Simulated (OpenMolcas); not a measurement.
# C2H3Al (SMILES C#[C][AlH2]): a chain of runs, part 2 of 3

OpenMolcas 26.06. The steps go on from the part before.

## Step 5: An energy scan at SC-NEVPT2(2,2)/ANO-R1 (sfX2C, pt2 variant SC-NEVPT2) (run 4)

Contents of step4.inp:

```
>>> COPY $CurrDir/step2.RasOrb $Project.RasOrb
>>> ForEach K in (1, 2, 3, 4, 5, 6, 7, 8, 9)

&GATEWAY
 Coord = $CurrDir/point$K.xyz
 Basis = ANO-R1
 Group = NoSym

&SEWARD

&RASSCF
 FileOrb = $Project.RasOrb
 Spin = 1
 Nactel = 2 0 0
 Inactive = 13
 Ras2 = 2
 OrbListing = Nothing
 OrbAppear = Compact

&CASPT2
 SC-NEVPT2
 Frozen = 7
>>> EndDo
```

Run with:

```console
$ export MOLCAS_MEM=1860
$ pymolcas step4.inp > step4.log
```

The log of the run:

```text
--- Start Module: gateway ---

                                              &GATEWAY

                       available to each process: 1.9 GB of memory, 1 thread

++    Symmetry information:
      ---------------------

                    Character Table for C1

                             E
                    a        1  x, y, xy, Rz, z, xz, Ry, yz, Rx, I
--

++    Basis set information:
      ----------------------

      Basis set label: C.ANO-R...3S2P1D.

      Electronic valence basis set:
      ------------------
      Associated Effective Charge   6.000000 au
      Associated Actual Charge      6.000000 au
      Nuclear Model: Finite nucleus - Gaussian distribution
        Gaussian exponent, Xi/bohr**(-2):  6.80775E+08

      Shell  nPrim  nBasis  Cartesian Spherical Contaminant
         s      12       3        X
         p       7       2        X
         d       3       1                 X

      Basis set label: AL.ANO-R...4S3P1D.

      Electronic valence basis set:
      ------------------
      Associated Effective Charge  13.000000 au
      Associated Actual Charge     13.000000 au
      Nuclear Model: Finite nucleus - Gaussian distribution
        Gaussian exponent, Xi/bohr**(-2):  4.43360E+08

      Shell  nPrim  nBasis  Cartesian Spherical Contaminant
         s      16       4        X
         p      11       3        X
         d       7       1                 X

      Basis set label: H.ANO-R...2S1P.

      Electronic valence basis set:
      ------------------
      Associated Effective Charge   1.000000 au
      Associated Actual Charge      1.000000 au
      Nuclear Model: Finite nucleus - Gaussian distribution
        Gaussian exponent, Xi/bohr**(-2):  2.12482E+09

      Shell  nPrim  nBasis  Cartesian Spherical Contaminant
         s       7       2        X
         p       4       1        X
--

++    Molecular structure info:
      -------------------------

                    ************************************************
                    **** Cartesian Coordinates / bohr, angstrom ****
                    ************************************************

     Center  Label                x              y              z                     x              y              z
        1      C1              -1.348745      -2.966207      -0.787029             -0.713725      -1.569649      -0.416478
        2      C2              -0.353426      -0.937775      -0.424391             -0.187025      -0.496249      -0.224578
        3      AL3              1.216747       2.252839       0.144795              0.643875       1.192151       0.076622
        4      H4              -2.225956      -4.752943      -1.106960             -1.177925      -2.515149      -0.585778
        5      H5               2.563791       3.410389      -1.871774              1.356700       1.804700      -0.990500
        6      H6               0.974485       3.514798       2.839544              0.515675       1.859951       1.502622

                    ***************************************
                    *    InterNuclear Distances / bohr    *
                    ***************************************

               1 C1            2 C2            3 AL3           4 H4            5 H5            6 H6
    1 C1       0.000000
    2 C2       2.288384        0.000000
    3 AL3      5.889693        3.601310        0.000000
    4 H4       2.016006        4.304390        7.905699        0.000000
    5 H5       7.559470        5.432458        2.687191        9.495609        0.000000
    6 H6       7.781571        5.678206        2.985449        9.704290        4.973260        0.000000

                    *******************************************
                    *    InterNuclear Distances / angstrom    *
                    *******************************************

               1 C1            2 C2            3 AL3           4 H4            5 H5            6 H6
    1 C1       0.000000
    2 C2       1.210961        0.000000
    3 AL3      3.116691        1.905731        0.000000
    4 H4       1.066824        2.277785        4.183516        0.000000
    5 H5       4.000299        2.874733        1.422000        5.024860        0.000000
    6 H6       4.117830        3.004777        1.579832        5.135289        2.631736        0.000000

                    **************************************
                    *    Valence Bond Angles / degree    *
                    **************************************
                          Atom centers                 Phi
                      2 C2       1 C1       4 H4       179.98
                      5 H5       3 AL3      6 H6       122.41
--

            Nuclear Potential Energy             69.97593220 au

--- Stop Module: gateway /rc=_RC_ALL_IS_WELL_ ---

--- Start Module: seward ---

                                              &SEWARD

                       available to each process: 1.9 GB of memory, 1 thread

               SEWARD will generate:
                  Multipole Moment integrals up to order  2
                  Kinetic Energy integrals
                  Nuclear Attraction integrals (finite nuclei - Gaussian type)
                  One-Electron Hamiltonian integrals
                  Velocity integrals
                  Relativistic X2C integrals
                  Orbital angular momentum around (  0.2542   0.2986  -0.1994 )
                  Velocity quadrupole around (  0.2542   0.2986  -0.1994 )
                  Atomic mean-field integrals
                  Two-Electron Repulsion integrals

[... 103 lines left out ...]
                                         RASSCF iterations: Energy and convergence statistics
[... 22 lines left out ...]
      conf/sym  11     Coeff  Weight
[... 24 lines left out ...]
      Final state energy(ies):
[... 86 lines left out ...]
      Spin density orbitals for root   1 are written to the SPDORB.1 file
[... 93 lines left out ...]
      Reference energy:        -319.7998718265
[... 16 lines left out ...]
      Total energy:            -320.1047773425
[... 267 lines left out ...]
      Convergence after 11 iterations
[... 16 lines left out ...]
      Natural orbitals and occupation numbers for root  1
[... 23 lines left out ...]
::    RASSCF root number  1 Total energy:   -319.80798998
[... 95 lines left out ...]
 ###    WARNING: User changed nr of frozen orbitals.                         ###
[... 84 lines left out ...]
      Total energy:            -320.1120419232
[... 15 lines left out ...]
      Reference weight:           0.88303
[... 272 lines left out ...]
      Note: transformation to natural orbitals
[... 12 lines left out ...]
      *                                                    Final results                                                     *
[... 20 lines left out ...]
      Von Neumann Entropy (Root   1) =  0.11946
[... 140 lines left out ...]
      Imaginary shift                            0.00
[... 40 lines left out ...]
      Reference weight:           0.88294
[... 27 lines left out ...]
::    SC-NEVPT2 Root  1     Total energy:   -320.10717790
[... 261 lines left out ...]
      printout of CI-coefficients larger than  0.05 for root  1
[... 12 lines left out ...]
++    Final optimization conditions:
[... 46 lines left out ...]
      Dipole Moment (debye):
[... 129 lines left out ...]
 Compute H0 matrices for state    1
[... 29 lines left out ...]
  FINAL SC-NEVPT2 RESULT:
[... 192 lines left out ...]
      Nuclear repulsion energy =   67.74231586
[... 90 lines left out ...]
      energy=    -319.759674
[... 15 lines left out ...]
      RASSCF energy for state  1                   -319.75967442
[... 95 lines left out ...]
      Natural orbitals for root   1 are written to the RASORB.1 file
[... 92 lines left out ...]
  FINAL PC-NEVPT2 RESULT:
[... 15 lines left out ...]
      Reference energy:        -319.7596744248
[... 259 lines left out ...]
                                         RASSCF iterations: Energy and convergence statistics
[... 22 lines left out ...]
      conf/sym  11     Coeff  Weight
[... 24 lines left out ...]
      Final state energy(ies):
[... 86 lines left out ...]
      Spin density orbitals for root   1 are written to the SPDORB.1 file
[... 93 lines left out ...]
      Reference energy:        -319.7293243104
[... 16 lines left out ...]
      Total energy:            -320.0293308575
[... 266 lines left out ...]
      Convergence after 10 iterations
[... 16 lines left out ...]
      Natural orbitals and occupation numbers for root  1
[... 23 lines left out ...]
::    RASSCF root number  1 Total energy:   -319.70545253
[... 95 lines left out ...]
 ###    WARNING: User changed nr of frozen orbitals.                         ###
[... 84 lines left out ...]
      Total energy:            -320.0042064059
[... 15 lines left out ...]
      Reference weight:           0.88244
[... 272 lines left out ...]
      Note: transformation to natural orbitals
[... 12 lines left out ...]
      *                                                    Final results                                                     *
[... 20 lines left out ...]
      Von Neumann Entropy (Root   1) =  0.90614
[... 140 lines left out ...]
      Imaginary shift                            0.00
[... 40 lines left out ...]
      Reference weight:           0.88267
[... 27 lines left out ...]
::    SC-NEVPT2 Root  1     Total energy:   -319.98941090
[... 261 lines left out ...]
      printout of CI-coefficients larger than  0.05 for root  1
[... 12 lines left out ...]
++    Final optimization conditions:
[... 46 lines left out ...]
      Dipole Moment (debye):
[... 11 lines left out ...]
      LoProp population analysis for root number:  1
      -----------------------------------------------

++    LoProp analysis:
      ----------------

++    Static properties:
      ------------------

      LoProp Charges per center

                   C1       C2       AL3      H4       H5       H6
      Nuclear      6.0000   6.0000  13.0000   1.0000   1.0000   1.0000
      Electronic  -6.2809  -6.3279 -12.5103  -0.6933  -1.0048  -1.1827

      Total       -0.2809  -0.3279   0.4897   0.3067  -0.0048  -0.1827
--

      Natural Bond Order analysis for root number:  1

++    Natural Bond Order analysis
      ---------------------------
      Based on LoProp computed density
      -------------------------------------------------------------------------------------
      Atom A       Atom B       Bond Order
        C1           H4             0.778
      -------------------------------------------------------------------------------------
      NBO located      1.556 electrons involved in    1 bonds.
      NBO located      0.991 non-bonded electrons on atom C1
      NBO located      0.997 non-bonded electrons on atom C2
      NBO located      0.992 non-bonded electrons on atom AL3
      NBO located      0.997 non-bonded electrons on atom AL3
      NBO located      1.000 non-bonded electrons on atom AL3
      NBO located      0.999 non-bonded electrons on atom AL3
      NBO located      0.999 non-bonded electrons on atom AL3
      The remaining    7.297 electrons are to be considered as diffuse
--

--

      Average orbitals are written to the RASORB file
      Natural orbitals for root   1 are written to the RASORB.1 file
      Spin density orbitals for root   1 are written to the SPDORB.1 file

--- Stop Module: rasscf /rc=_RC_ALL_IS_WELL_ ---
--- Module rasscf spent 1 second ---

--- Start Module: caspt2 ---

                                              &CASPT2

                       available to each process: 1.9 GB of memory, 1 thread

 ###############################################################################
 ###    WARNING: User changed nr of frozen orbitals.                         ###
 ###############################################################################

++    Wave function specifications:
      -----------------------------

      Number of closed shell electrons          12
      Number of electrons in active shells       2
      Max number of holes in RAS1 space          0
      Max number of electrons in RAS3 space      0
      Number of inactive orbitals                6
      Number of active orbitals                  2
      Number of secondary orbitals              46
      Spin quantum number                      0.0
      State symmetry                             1
      Number of CSFs                             3
      Number of CASSCF root(s) available         1
      NEVPT2 state passed to geometry opt.       1
      A file JOBMIX will be created
      This is a CASSCF or RASSCF reference function
--

++    Orbital specifications:
      -----------------------

      Symmetry species                           1
                                                 a
      Frozen orbitals                            7
      Inactive orbitals                          6
      Active orbitals                            2
      Secondary orbitals                        46
      Deleted orbitals                           0
      Number of basis functions                 61
--

++    NEVPT2 specifications:
      ----------------------

      Type of calculation                        SS-NEVPT2
      Internal contraction for energies          partially and strongly contracted
                                                 (PC-NEVPT2 and SC-NEVPT2)
      Denominator threshold for SC-NEVPT2        1.00E-09
      Fock operator                              state-specific
      0th-order Hamiltonian                      DYALL
      IPEA shift                                 0.00
      Real shift                                 0.00
      Imaginary shift                            0.00
      The input orbitals will be transformed to quasi-canonical
--

--------------------------------------------------------------------------------
 Estimated memory requirements:
  POLY3 :                   250070
  RHS:                      281779
  SIGMA :                   301888
  PRPCTL:                        0
 Available workspace:    232488648

++ NEVPT2 computation for group   1

********************************************************************************
 Multi-State initialization phase begins for group   1
--------------------------------------------------------------------------------
********************************************************************************
 Compute H0 matrices for state    1
--------------------------------------------------------------------------------
--------------------------------------------------------------------------------
 H0 matrices have been computed.

********************************************************************************
  NEVPT2 EQUATION SOLUTION
--------------------------------------------------------------------------------

  Total nr of NEVPT2 parameters:
   Before reduction:       73910
   After  reduction:       69240

 Variance of |WF0>:       0.8121515891
-----------------------------------------------------------------------------------------------------------------------------

  FINAL PC-NEVPT2 RESULT:

      Reference energy:        -319.6870790812
      E2 (Non-variational):      -0.2972513812
      E2 (Variational):          -0.2972513812
      Total energy:            -319.9843304624
      Residual norm:              0.0000000000
      Reference weight:           0.88285

      Contributions to the PC-NEVPT2 correlation energy
      Active & Virtual Only:         -0.0000412874
      One Inactive Excited:          -0.0110962069
      Two Inactive Excited:          -0.2861138869

  FINAL SC-NEVPT2 RESULT:

      Reference energy:        -319.6870790812
      E2 (Non-variational):      -0.2972461160
      E2 (Variational):          -0.2972461160
      Total energy:            -319.9843251972
      Residual norm:              0.0000000000
      Reference weight:           0.88287

      Contributions to the SC-NEVPT2 correlation energy
      Active & Virtual only:         -0.0000412969
      One Inactive Excited:          -0.0110910047
      Two Inactive Excited:          -0.2861138144

   (Skip denominator check etc. with SC-NEVPT2 wavefunction)

   (Skipping property calculation,
    use PROP keyword to activate)
--

  Total SC-NEVPT2 energies:
::    SC-NEVPT2 Root  1     Total energy:   -319.98432520

  A NEW JOBIPH FILE NAMED 'JOBMIX' IS PREPARED.
********************************************************************************
--- Stop Module: caspt2 /rc=_RC_ALL_IS_WELL_ ---

>>> END FOREACH

.##################.
.# Happy landing! #.
.##################.

    Timing: Wall=73.39 User=64.07 System=8.17
```

Wall time 74 s (1 thread of Intel Xeon Platinum 8259CL at 2.50GHz (Skylake/Cascade Lake), shared host); peak memory 0.41 GiB.

The scan, from its lowest point:

| H5–Al3 (Å) | energy (kJ/mol) |
| --- | --- |
| 1.422 | 19.0 |
| 1.580 | 0.0 |
| 1.738 | 12.7 |
| 1.975 | 59.0 |
| 2.291 | 134.2 |
| 2.686 | 217.1 |
| 3.159 | 283.1 |
| 3.791 | 321.9 |
| 4.739 | 335.3 |

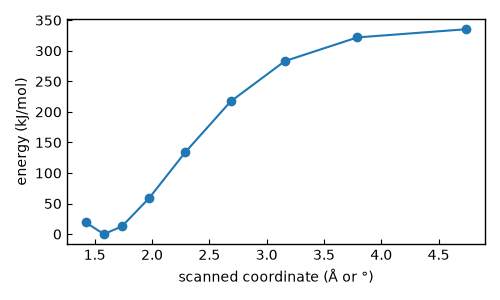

Energy along the scan.

(Part 2 of 3 ends here.)
